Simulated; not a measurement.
Run report: SnH₃, single-point calculation

System: SnH₃, multiplicity 4.
Method: CCSDT(Q)/STO-3G, UHF.

The run did not end well. The geometry is that of the parent species in another charge or spin state. The geometry comes from this level: PBE0-D4/def2-TZVP.

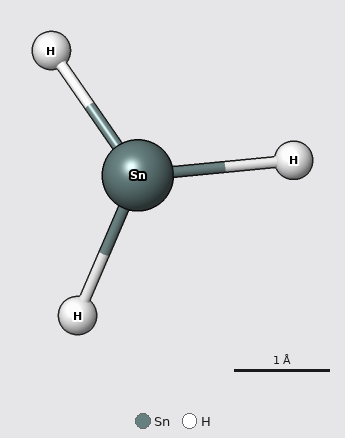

Fig. 1: The structure (ball-and-stick view, seen on its broad side). Sticks mark near contacts.

### Input file
```yaml
crystal:
  periodic: [false, false, false]
  atoms:
    - symbol: Sn
      position_ang: [0.280200, -0.211600, -0.271700]
    - symbol: H
      position_ang: [1.055200, 0.011000, 1.241700]
    - symbol: H
      position_ang: [-1.125000, -1.172200, -0.064000]
    - symbol: H
      position_ang: [-0.154900, 1.312500, -0.926300]
basis:
  gaussian: {orbitals: STO-3G}
magnetization: {spin_polarized: true, initial_magnetization: 3}
correlation: {method: ccsdt_q, frozen_orbitals: {H: 0, Sn: 18}}
accuracy: high
scf: {omitted_lower_state_checks: [cluster_reference, increment]}
```

Launched with:
```bash
dft run input.yaml --threads 1 --pin off --max-ram 2610MiB --events-out events.jsonl --progress --plain --runs-dir runs
```

### Log
```
Functional definition: HF
  name "HF"
  exchange = exact_x
  correlation = 0
these checks for a lower state are left out or cut short: cluster_reference, increment
518 factors; integrals over basis functions are off by at most 4.9e-9 eV
mean field evaluation 1: about -162302.8677 eV, gradient 5.9e0 eV
mean field evaluation 2: about -162302.9748 eV, gradient 5.9e0 eV
mean field evaluation 4: about -162304.0027 eV, gradient 2.2e0 eV
mean field evaluation 8: about -162304.0961 eV, gradient 1.3e0 eV
mean field evaluation 16: about -162305.5099 eV, gradient 1.2e-4 eV
mean field evaluation 32: about -162305.5107 eV, gradient 2.1e-8 eV
mean field -162305.51074810 eV, -5964.6175053660 hartree, gradient 1.8e-8 eV, S^2 3.759412; 2 other end points of the search recorded, 0 dependent functions left out
18 core orbitals not correlated: weight in the atoms' cores, before any rotation towards them, 1.000 or more for the frozen orbitals, at most 0.000 for the correlated occupied ones
reference -162305.51074810 eV, -5964.6175053660 hartree; 10, 7 occupied and 2, 5 virtual orbitals, 518 factors
second order -0.64332161 eV of doubles, -0.00000000 eV of singles
cycle   1  -0.88928856 eV  change   -2.5e-1 eV  update   5.1e-2
cycle   2  -1.07163483 eV  change   -1.8e-1 eV  update   2.6e-2
cycle   3  -1.08757485 eV  change   -1.6e-2 eV  update   9.5e-3
cycle   4  -1.09345423 eV  change   -5.9e-3 eV  update   4.9e-3
cycle   5  -1.09327244 eV  change    1.8e-4 eV  update   4.4e-3
cycle   6  -1.09373265 eV  change   -4.6e-4 eV  update   4.4e-3
cycle   7  -1.09199514 eV  change    1.7e-3 eV  update   4.4e-3
cycle   8  -1.09275722 eV  change   -7.6e-4 eV  update   4.4e-3
cycle   9  -1.09129679 eV  change    1.5e-3 eV  update   4.4e-3
cycle  10  -1.06270892 eV  change    2.9e-2 eV  update   4.3e-3
cycle  11  -1.05099469 eV  change    1.2e-2 eV  update   3.8e-3
cycle  12  -1.02564167 eV  change    2.5e-2 eV  update   3.9e-3
cycle  13  -1.00317606 eV  change    2.2e-2 eV  update   3.6e-3
cycle  14  -1.00499591 eV  change   -1.8e-3 eV  update   4.2e-3
cycle  15  -0.99919389 eV  change    5.8e-3 eV  update   2.0e-3
cycle  16  -1.00029003 eV  change   -1.1e-3 eV  update   2.6e-3
cycle  17  -1.00096991 eV  change   -6.8e-4 eV  update   1.7e-3
cycle  18  -1.00163988 eV  change   -6.7e-4 eV  update   8.0e-4
cycle  19  -1.00160709 eV  change    3.3e-5 eV  update   1.1e-4
cycle  20  -1.00161960 eV  change   -1.3e-5 eV  update   4.2e-5
cycle  21  -1.00165834 eV  change   -3.9e-5 eV  update   2.2e-5
cycle  22  -1.00165708 eV  change    1.3e-6 eV  update   1.4e-5
cycle  23  -1.00166523 eV  change   -8.1e-6 eV  update   1.2e-5
cycle  24  -1.00166796 eV  change   -2.7e-6 eV  update   6.6e-6
cycle  25  -1.00166547 eV  change    2.5e-6 eV  update   5.7e-6
cycle  26  -1.00165501 eV  change    1.0e-5 eV  update   5.2e-6
cycle  27  -1.00164856 eV  change    6.5e-6 eV  update   5.2e-6
cycle  28  -1.00164575 eV  change    2.8e-6 eV  update   5.2e-6
cycle  29  -1.00164477 eV  change    9.8e-7 eV  update   5.0e-6
cycle  30  -1.00164472 eV  change    4.6e-8 eV  update   4.9e-6
cycle  31  -1.00164479 eV  change   -6.8e-8 eV  update   4.9e-6
cycle  32  -1.00164479 eV  change    7.0e-9 eV  update   4.9e-6
cycle  33  -1.00164481 eV  change   -2.3e-8 eV  update   4.9e-6
cycle  34  -1.00164478 eV  change    3.0e-8 eV  update   4.9e-6
cycle  35  -1.00164459 eV  change    1.9e-7 eV  update   4.9e-6
cycle  36  -1.00164379 eV  change    8.0e-7 eV  update   4.9e-6
cycle  37  -1.00164243 eV  change    1.4e-6 eV  update   4.9e-6
cycle  38  -1.00164018 eV  change    2.2e-6 eV  update   4.9e-6
cycle  39  -1.00163835 eV  change    1.8e-6 eV  update   4.9e-6
cycle  40  -1.00163850 eV  change   -1.5e-7 eV  update   4.9e-6
cycle  41  -1.00164059 eV  change   -2.1e-6 eV  update   4.9e-6
cycle  42  -1.00164157 eV  change   -9.7e-7 eV  update   4.9e-6
cycle  43  -1.00164919 eV  change   -7.6e-6 eV  update   4.9e-6
cycle  44  -1.00164242 eV  change    6.8e-6 eV  update   6.0e-6
cycle  45  -1.00167264 eV  change   -3.0e-5 eV  update   7.8e-6
cycle  46  -1.00165995 eV  change    1.3e-5 eV  update   3.2e-5
cycle  47  -1.00170711 eV  change   -4.7e-5 eV  update   3.6e-5
cycle  48  -1.00160743 eV  change    1.0e-4 eV  update   1.0e-4
cycle  49  -1.00132533 eV  change    2.8e-4 eV  update   1.1e-4
cycle  50  -1.00108561 eV  change    2.4e-4 eV  update   1.9e-4
cycle  51  -1.00091002 eV  change    1.8e-4 eV  update   2.6e-4
cycle  52  -1.00105480 eV  change   -1.4e-4 eV  update   3.7e-4
cycle  53  -1.00128688 eV  change   -2.3e-4 eV  update   2.9e-4
cycle  54  -1.00156580 eV  change   -2.8e-4 eV  update   1.8e-4
cycle  55  -1.00157118 eV  change   -5.4e-6 eV  update   7.0e-4
cycle  56  -1.00154016 eV  change    3.1e-5 eV  update   5.9e-4
cycle  57  -1.00168643 eV  change   -1.5e-4 eV  update   6.9e-4
cycle  58  -1.00183949 eV  change   -1.5e-4 eV  update   1.2e-3
cycle  59  -1.00164047 eV  change    2.0e-4 eV  update   8.1e-4
cycle  60  -1.00121050 eV  change    4.3e-4 eV  update   3.8e-4
cycle  61  -1.00174739 eV  change   -5.4e-4 eV  update   2.5e-4
cycle  62  -1.00139118 eV  change    3.6e-4 eV  update   3.5e-4
cycle  63  -0.99967834 eV  change    1.7e-3 eV  update   2.1e-4
cycle  64  -1.00096761 eV  change   -1.3e-3 eV  update   1.5e-3
cycle  65  -1.00012956 eV  change    8.4e-4 eV  update   3.4e-4
cycle  66  -1.00009206 eV  change    3.8e-5 eV  update   8.6e-4
cycle  67  -1.00037498 eV  change   -2.8e-4 eV  update   8.7e-4
cycle  68  -0.99981324 eV  change    5.6e-4 eV  update   6.1e-4
cycle  69  -0.99982839 eV  change   -1.5e-5 eV  update   1.0e-3
cycle  70  -0.99989845 eV  change   -7.0e-5 eV  update   9.7e-4
cycle  71  -1.00082742 eV  change   -9.3e-4 eV  update   9.3e-4
cycle  72  -1.00050362 eV  change    3.2e-4 eV  update   7.6e-4
cycle  73  -1.00054493 eV  change   -4.1e-5 eV  update   5.6e-4
cycle  74  -1.00043161 eV  change    1.1e-4 eV  update   5.5e-4
cycle  75  -1.00053346 eV  change   -1.0e-4 eV  update   5.8e-4
cycle  76  -1.00059672 eV  change   -6.3e-5 eV  update   5.5e-4
cycle  77  -1.00055275 eV  change    4.4e-5 eV  update   5.1e-4
cycle  78  -1.00054667 eV  change    6.1e-6 eV  update   5.3e-4
cycle  79  -1.00050302 eV  change    4.4e-5 eV  update   5.3e-4
cycle  80  -1.00053972 eV  change   -3.7e-5 eV  update   5.5e-4
cycle  81  -1.00172610 eV  change   -1.2e-3 eV  update   5.3e-4
cycle  82  -1.00220508 eV  change   -4.8e-4 eV  update   1.9e-4
cycle  83  -0.99902660 eV  change    3.2e-3 eV  update   6.9e-4
cycle  84  -1.00027235 eV  change   -1.2e-3 eV  update   2.4e-3
cycle  85  -1.00110713 eV  change   -8.3e-4 eV  update   7.4e-4
cycle  86  -1.00038364 eV  change    7.2e-4 eV  update   5.0e-4
cycle  87  -0.99944933 eV  change    9.3e-4 eV  update   6.1e-4
cycle  88  -0.99976475 eV  change   -3.2e-4 eV  update   1.5e-3
cycle  89  -1.00058784 eV  change   -8.2e-4 eV  update   1.2e-3
cycle  90  -1.00094576 eV  change   -3.6e-4 eV  update   5.5e-4
cycle  91  -1.00139581 eV  change   -4.5e-4 eV  update   4.8e-4
cycle  92  -1.00054609 eV  change    8.5e-4 eV  update   2.1e-3
cycle  93  -1.00060674 eV  change   -6.1e-5 eV  update   5.2e-4
cycle  94  -1.00061139 eV  change   -4.7e-6 eV  update   4.9e-4
cycle  95  -1.00061256 eV  change   -1.2e-6 eV  update   4.9e-4
cycle  96  -1.00061817 eV  change   -5.6e-6 eV  update   4.9e-4
cycle  97  -1.00068855 eV  change   -7.0e-5 eV  update   4.9e-4
cycle  98  -1.00087025 eV  change   -1.8e-4 eV  update   4.5e-4
cycle  99  -1.00068572 eV  change    1.8e-4 eV  update   3.7e-4
cycle 100  -1.00090467 eV  change   -2.2e-4 eV  update   4.6e-4
cycle 101  -1.00165209 eV  change   -7.5e-4 eV  update   3.9e-4
cycle 102  -1.00174204 eV  change   -9.0e-5 eV  update   4.5e-4
cycle 103  -1.00185942 eV  change   -1.2e-4 eV  update   5.1e-4
cycle 104  -1.00172430 eV  change    1.4e-4 eV  update   4.5e-4
cycle 105  -1.00170068 eV  change    2.4e-5 eV  update   4.2e-4
cycle 106  -1.00196315 eV  change   -2.6e-4 eV  update   4.1e-4
cycle 107  -1.00129861 eV  change    6.6e-4 eV  update   6.4e-4
cycle 108  -1.00104192 eV  change    2.6e-4 eV  update   2.4e-4
cycle 109  -1.00169198 eV  change   -6.5e-4 eV  update   2.9e-4
cycle 110  -1.00158726 eV  change    1.0e-4 eV  update   4.1e-4
cycle 111  -1.00160765 eV  change   -2.0e-5 eV  update   3.2e-4
cycle 112  -1.00151010 eV  change    9.8e-5 eV  update   3.3e-4
cycle 113  -1.00159246 eV  change   -8.2e-5 eV  update   2.8e-4
cycle 114  -1.00160178 eV  change   -9.3e-6 eV  update   3.3e-4
cycle 115  -1.00151686 eV  change    8.5e-5 eV  update   3.4e-4
cycle 116  -1.00099283 eV  change    5.2e-4 eV  update   3.0e-4
cycle 117  -1.00184793 eV  change   -8.6e-4 eV  update   3.2e-4
cycle 118  -1.00147769 eV  change    3.7e-4 eV  update   5.5e-4
cycle 119  -1.00118362 eV  change    2.9e-4 eV  update   2.9e-4
cycle 120  -1.00081425 eV  change    3.7e-4 eV  update   2.7e-4
cycle 121  -1.00035207 eV  change    4.6e-4 eV  update   3.9e-4
cycle 122  -1.00029884 eV  change    5.3e-5 eV  update   7.3e-4
cycle 123  -1.00055216 eV  change   -2.5e-4 eV  update   7.7e-4
cycle 124  -1.00069178 eV  change   -1.4e-4 eV  update   5.6e-4
cycle 125  -1.00068847 eV  change    3.3e-6 eV  update   4.7e-4
cycle 126  -1.00083678 eV  change   -1.5e-4 eV  update   4.7e-4
cycle 127  -1.00090901 eV  change   -7.2e-5 eV  update   3.8e-4
cycle 128  -1.00190282 eV  change   -9.9e-4 eV  update   3.5e-4
cycle 129  -1.00073621 eV  change    1.2e-3 eV  update   7.7e-4
cycle 130  -1.00024287 eV  change    4.9e-4 eV  update   4.3e-4
cycle 131  -1.00068034 eV  change   -4.4e-4 eV  update   8.1e-4
cycle 132  -0.99978475 eV  change    9.0e-4 eV  update   4.6e-4
cycle 133  -1.00090071 eV  change   -1.1e-3 eV  update   1.3e-3
cycle 134  -1.00097864 eV  change   -7.8e-5 eV  update   3.5e-4
cycle 135  -1.00073941 eV  change    2.4e-4 eV  update   3.2e-4
cycle 136  -1.00091848 eV  change   -1.8e-4 eV  update   4.4e-4
cycle 137  -1.00093233 eV  change   -1.4e-5 eV  update   3.4e-4
cycle 138  -1.00153242 eV  change   -6.0e-4 eV  update   3.4e-4
cycle 139  -1.00145668 eV  change    7.6e-5 eV  update   3.7e-4
cycle 140  -1.00132702 eV  change    1.3e-4 eV  update   4.0e-4
cycle 141  -1.00134136 eV  change   -1.4e-5 eV  update   4.9e-4
cycle 142  -1.00171575 eV  change   -3.7e-4 eV  update   4.7e-4
cycle 143  -1.00019976 eV  change    1.5e-3 eV  update   7.4e-4
cycle 144  -1.00038216 eV  change   -1.8e-4 eV  update   8.5e-4
cycle 145  -1.00035561 eV  change    2.7e-5 eV  update   6.9e-4
cycle 146  -1.00061051 eV  change   -2.5e-4 eV  update   7.1e-4
cycle 147  -1.00100028 eV  change   -3.9e-4 eV  update   5.0e-4
cycle 148  -1.00140639 eV  change   -4.1e-4 eV  update   3.7e-4
cycle 149  -1.00092366 eV  change    4.8e-4 eV  update   5.3e-4
cycle 150  -1.00089985 eV  change    2.4e-5 eV  update   3.9e-4
cycle 151  -1.00097147 eV  change   -7.2e-5 eV  update   4.0e-4
cycle 152  -1.00086590 eV  change    1.1e-4 eV  update   4.3e-4
cycle 153  -1.00069848 eV  change    1.7e-4 eV  update   4.2e-4
cycle 154  -1.00120508 eV  change   -5.1e-4 eV  update   4.6e-4
cycle 155  -0.99982068 eV  change    1.4e-3 eV  update   7.1e-4
cycle 156  -1.00054323 eV  change   -7.2e-4 eV  update   9.9e-4
cycle 157  -1.00076533 eV  change   -2.2e-4 eV  update   5.4e-4
cycle 158  -1.00123359 eV  change   -4.7e-4 eV  update   4.2e-4
cycle 159  -1.00176965 eV  change   -5.4e-4 eV  update   3.2e-4
cycle 160  -1.00211165 eV  change   -3.4e-4 eV  update   5.9e-4
cycle 161  -1.00173455 eV  change    3.8e-4 eV  update   1.1e-3
cycle 162  -1.00237898 eV  change   -6.4e-4 eV  update   4.3e-4
cycle 163  -1.00255041 eV  change   -1.7e-4 eV  update   1.4e-3
cycle 164  -1.00241441 eV  change    1.4e-4 eV  update   1.8e-3
cycle 165  -1.00114430 eV  change    1.3e-3 eV  update   1.4e-3
cycle 166  -1.00064601 eV  change    5.0e-4 eV  update   3.4e-4
cycle 167  -1.00145852 eV  change   -8.1e-4 eV  update   4.8e-4
cycle 168  -1.00064265 eV  change    8.2e-4 eV  update   4.0e-4
cycle 169  -1.00103324 eV  change   -3.9e-4 eV  update   4.8e-4
cycle 170  -1.00127369 eV  change   -2.4e-4 eV  update   3.5e-4
cycle 171  -1.00149648 eV  change   -2.2e-4 eV  update   3.5e-4
cycle 172  -1.00127137 eV  change    2.3e-4 eV  update   4.3e-4
cycle 173  -1.00090738 eV  change    3.6e-4 eV  update   3.5e-4
cycle 174  -0.99982017 eV  change    1.1e-3 eV  update   3.7e-4
cycle 175  -1.00203647 eV  change   -2.2e-3 eV  update   1.2e-3
cycle 176  -1.00126248 eV  change    7.7e-4 eV  update   1.1e-3
cycle 177  -1.00147382 eV  change   -2.1e-4 eV  update   3.5e-4
cycle 178  -1.00181481 eV  change   -3.4e-4 eV  update   4.3e-4
cycle 179  -1.00184692 eV  change   -3.2e-5 eV  update   7.2e-4
cycle 180  -1.00213005 eV  change   -2.8e-4 eV  update   7.7e-4
cycle 181  -1.00178866 eV  change    3.4e-4 eV  update   1.3e-3
cycle 182  -1.00212460 eV  change   -3.4e-4 eV  update   7.0e-4
cycle 183  -1.00220667 eV  change   -8.2e-5 eV  update   1.3e-3
cycle 184  -1.00034691 eV  change    1.9e-3 eV  update   1.5e-3
cycle 185  -1.00150603 eV  change   -1.2e-3 eV  update   6.6e-4
cycle 186  -1.00199610 eV  change   -4.9e-4 eV  update   4.2e-4
cycle 187  -1.00228654 eV  change   -2.9e-4 eV  update   9.3e-4
cycle 188  -1.00206937 eV  change    2.2e-4 eV  update   1.6e-3
cycle 189  -1.00205869 eV  change    1.1e-5 eV  update   1.1e-3
cycle 190  -1.00191132 eV  change    1.5e-4 eV  update   1.0e-3
cycle 191  -1.00182217 eV  change    8.9e-5 eV  update   8.0e-4
cycle 192  -1.00209401 eV  change   -2.7e-4 eV  update   6.9e-4
cycle 193  -1.00100799 eV  change    1.1e-3 eV  update   1.1e-3
cycle 194  -0.99969655 eV  change    1.3e-3 eV  update   3.5e-4
cycle 195  -1.00050428 eV  change   -8.1e-4 eV  update   1.3e-3
cycle 196  -0.99992945 eV  change    5.7e-4 eV  update   5.5e-4
cycle 197  -1.00020290 eV  change   -2.7e-4 eV  update   1.0e-3
cycle 198  -1.00020317 eV  change   -2.7e-7 eV  update   7.7e-4
cycle 199  -1.00035525 eV  change   -1.5e-4 eV  update   7.7e-4
cycle 200  -1.00047613 eV  change   -1.2e-4 eV  update   6.5e-4
cycle 201  -1.00049732 eV  change   -2.1e-5 eV  update   5.7e-4
cycle 202  -1.00123184 eV  change   -7.3e-4 eV  update   5.6e-4
cycle 203  -1.00128093 eV  change   -4.9e-5 eV  update   3.7e-4
cycle 204  -1.00086033 eV  change    4.2e-4 eV  update   3.8e-4
cycle 205  -1.00095538 eV  change   -9.5e-5 eV  update   3.9e-4
cycle 206  -1.00133676 eV  change   -3.8e-4 eV  update   3.6e-4
cycle 207  -1.00112979 eV  change    2.1e-4 eV  update   3.6e-4
cycle 208  -1.00085746 eV  change    2.7e-4 eV  update   3.4e-4
cycle 209  -1.00097560 eV  change   -1.2e-4 eV  update   3.9e-4
cycle 210  -1.00092244 eV  change    5.3e-5 eV  update   3.5e-4
cycle 211  -1.00038782 eV  change    5.3e-4 eV  update   3.6e-4
cycle 212  -1.00100421 eV  change   -6.2e-4 eV  update   6.5e-4
cycle 213  -1.00090153 eV  change    1.0e-4 eV  update   3.4e-4
cycle 214  -1.00080279 eV  change    9.9e-5 eV  update   3.7e-4
cycle 215  -1.00096769 eV  change   -1.6e-4 eV  update   4.1e-4
cycle 216  -1.00146916 eV  change   -5.0e-4 eV  update   3.5e-4
cycle 217  -1.00110945 eV  change    3.6e-4 eV  update   3.9e-4
cycle 218  -1.00104300 eV  change    6.6e-5 eV  update   3.3e-4
cycle 219  -1.00089109 eV  change    1.5e-4 eV  update   3.4e-4
cycle 220  -1.00170913 eV  change   -8.2e-4 eV  update   3.8e-4
cycle 221  -1.00244939 eV  change   -7.4e-4 eV  update   5.1e-4
cycle 222  -1.00225369 eV  change    2.0e-4 eV  update   1.8e-3
cycle 223  -1.00247687 eV  change   -2.2e-4 eV  update   1.3e-3
cycle 224  -1.00227132 eV  change    2.1e-4 eV  update   2.0e-3
cycle 225  -1.00219254 eV  change    7.9e-5 eV  update   1.5e-3
cycle 226  -1.00267468 eV  change   -4.8e-4 eV  update   1.3e-3
cycle 227  -1.00239530 eV  change    2.8e-4 eV  update   3.2e-3
cycle 228  -1.00094746 eV  change    1.4e-3 eV  update   1.8e-3
cycle 229  -1.00075302 eV  change    1.9e-4 eV  update   3.5e-4
cycle 230  -1.00040846 eV  change    3.4e-4 eV  update   4.2e-4
cycle 231  -1.00187852 eV  change   -1.5e-3 eV  update   6.2e-4
cycle 232  -1.00153382 eV  change    3.4e-4 eV  update   7.4e-4
cycle 233  -1.00155160 eV  change   -1.8e-5 eV  update   4.4e-4
cycle 234  -1.00168999 eV  change   -1.4e-4 eV  update   4.6e-4
cycle 235  -1.00166679 eV  change    2.3e-5 eV  update   5.7e-4
cycle 236  -1.00185467 eV  change   -1.9e-4 eV  update   5.5e-4
cycle 237  -1.00168765 eV  change    1.7e-4 eV  update   7.6e-4
cycle 238  -1.00230171 eV  change   -6.1e-4 eV  update   5.0e-4
cycle 239  -1.00270266 eV  change   -4.0e-4 eV  update   1.3e-3
cycle 240  -1.00081060 eV  change    1.9e-3 eV  update   3.9e-3
cycle 241  -1.00004976 eV  change    7.6e-4 eV  update   4.0e-4
cycle 242  -1.00068196 eV  change   -6.3e-4 eV  update   9.3e-4
cycle 243  -1.00078360 eV  change   -1.0e-4 eV  update   4.6e-4
cycle 244  -1.00114302 eV  change   -3.6e-4 eV  update   4.1e-4
cycle 245  -1.00130037 eV  change   -1.6e-4 eV  update   3.6e-4
cycle 246  -1.00187380 eV  change   -5.7e-4 eV  update   3.8e-4
cycle 247  -1.00156816 eV  change    3.1e-4 eV  update   8.6e-4
cycle 248  -1.00165775 eV  change   -9.0e-5 eV  update   5.1e-4
cycle 249  -1.00163838 eV  change    1.9e-5 eV  update   5.9e-4
cycle 250  -1.00156871 eV  change    7.0e-5 eV  update   5.7e-4
cycle 251  -1.00229593 eV  change   -7.3e-4 eV  update   5.1e-4
cycle 252  -0.99862186 eV  change    3.7e-3 eV  update   3.5e-3
cycle 253  -1.00102508 eV  change   -2.4e-3 eV  update   2.8e-3
cycle 254  -1.00064443 eV  change    3.8e-4 eV  update   3.5e-4
cycle 255  -1.00009828 eV  change    5.5e-4 eV  update   4.8e-4
cycle 256  -1.00051975 eV  change   -4.2e-4 eV  update   8.5e-4
cycle 257  -1.00088102 eV  change   -3.6e-4 eV  update   5.5e-4
cycle 258  -1.00101812 eV  change   -1.4e-4 eV  update   3.8e-4
cycle 259  -1.00152642 eV  change   -5.1e-4 eV  update   3.4e-4
cycle 260  -1.00090930 eV  change    6.2e-4 eV  update   4.2e-4
cycle 261  -1.00115387 eV  change   -2.4e-4 eV  update   3.7e-4
cycle 262  -1.00048348 eV  change    6.7e-4 eV  update   3.3e-4
cycle 263  -1.00136729 eV  change   -8.8e-4 eV  update   5.8e-4
cycle 264  -1.00114720 eV  change    2.2e-4 eV  update   3.6e-4
cycle 265  -1.00123752 eV  change   -9.0e-5 eV  update   3.3e-4
cycle 266  -1.00260782 eV  change   -1.4e-3 eV  update   3.3e-4
cycle 267  -1.00117929 eV  change    1.4e-3 eV  update   3.7e-3
cycle 268  -0.99997813 eV  change    1.2e-3 eV  update   3.4e-4
cycle 269  -1.00126344 eV  change   -1.3e-3 eV  update   9.8e-4
cycle 270  -1.00096546 eV  change    3.0e-4 eV  update   3.7e-4
cycle 271  -1.00117778 eV  change   -2.1e-4 eV  update   3.7e-4
cycle 272  -1.00143873 eV  change   -2.6e-4 eV  update   3.9e-4
cycle 273  -1.00176381 eV  change   -3.3e-4 eV  update   3.9e-4
cycle 274  -1.00202713 eV  change   -2.6e-4 eV  update   6.1e-4
cycle 275  -1.00211000 eV  change   -8.3e-5 eV  update   9.7e-4
cycle 276  -1.00170515 eV  change    4.0e-4 eV  update   1.1e-3
cycle 277  -1.00173026 eV  change   -2.5e-5 eV  update   5.6e-4
cycle 278  -1.00035577 eV  change    1.4e-3 eV  update   5.8e-4
cycle 279  -1.00145555 eV  change   -1.1e-3 eV  update   6.5e-4
cycle 280  -1.00148135 eV  change   -2.6e-5 eV  update   3.9e-4
cycle 281  -1.00155700 eV  change   -7.6e-5 eV  update   4.0e-4
cycle 282  -1.00034625 eV  change    1.2e-3 eV  update   4.3e-4
cycle 283  -1.00150743 eV  change   -1.2e-3 eV  update   6.6e-4
cycle 284  -1.00163367 eV  change   -1.3e-4 eV  update   4.1e-4
cycle 285  -1.00248394 eV  change   -8.5e-4 eV  update   4.8e-4
cycle 286  -1.00224507 eV  change    2.4e-4 eV  update   2.2e-3
cycle 287  -1.00273241 eV  change   -4.9e-4 eV  update   1.4e-3
cycle 288  -1.00282427 eV  change   -9.2e-5 eV  update   1.3e-2
cycle 289  -1.00290916 eV  change   -8.5e-5 eV  update   5.1e-3
cycle 290  -1.00099706 eV  change    1.9e-3 eV  update   9.0e-3
cycle 291  -1.00202186 eV  change   -1.0e-3 eV  update   3.4e-4
cycle 292  -0.99921592 eV  change    2.8e-3 eV  update   9.1e-4
cycle 293  -1.00121068 eV  change   -2.0e-3 eV  update   1.9e-3
cycle 294  -1.00128614 eV  change   -7.5e-5 eV  update   3.3e-4
cycle 295  -1.00144019 eV  change   -1.5e-4 eV  update   3.3e-4
cycle 296  -1.00149730 eV  change   -5.7e-5 eV  update   3.7e-4
cycle 297  -1.00060378 eV  change    8.9e-4 eV  update   4.0e-4
cycle 298  -1.00019761 eV  change    4.1e-4 eV  update   5.0e-4
cycle 299  -1.00026808 eV  change   -7.0e-5 eV  update   7.9e-4
Error: not converged in 300 cycles: update norm 7.299e-4, energy change -2.272e-4 eV, smallest ratio of the change in the update to the step in singles and doubles: 4.2e-8
```

### What the run reported

| quantity | value |
| --- | --- |
| outcome | not converged |
| hardware | 1 thread of Arm Neoverse V1, 24 GiB of memory available, shared host |
| wall time | 4.8 s |
| peak memory | 0.1 GiB |

### What went wrong

The run did not converge: “not converged in 300 cycles: update norm 7.299e-4, energy change -2.272e-4 eV, smallest ratio of the change in the update to the step in singles and doubles: 4.2e-8” Its last values are not results.
